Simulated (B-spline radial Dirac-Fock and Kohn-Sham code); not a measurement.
Darmstadtium (Z = 110). Computed with a B-spline radial atomic code: a Dirac–Hartree–Slater potential of the neutral atom, no hole, surface-current nucleus.

A figure with this caption is to be made: «K-shell internal conversion coefficients against transition energy, at the marked points and joined by straight lines (also across edges).» What will it show?

E3 goes from 0.0595 at 200 keV to 0.0181 at 1700 keV; M4 goes from 7.69 at 200 keV to 0.128 at 1700 keV; E5 goes from 0.0100 at 200 keV to 0.0459 at 1700 keV.

The result:

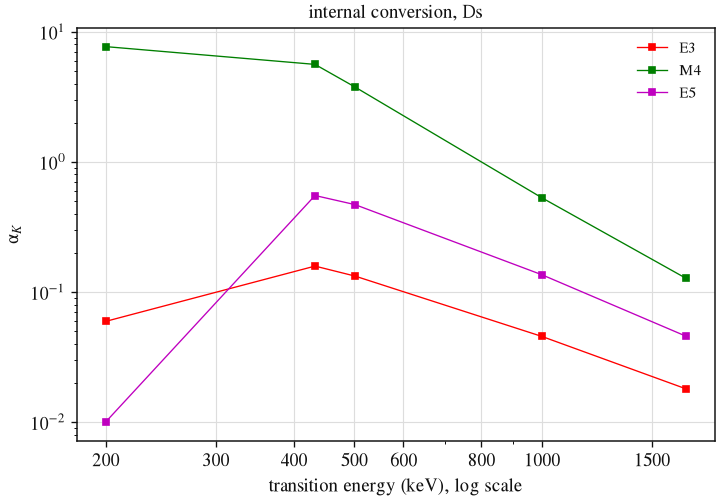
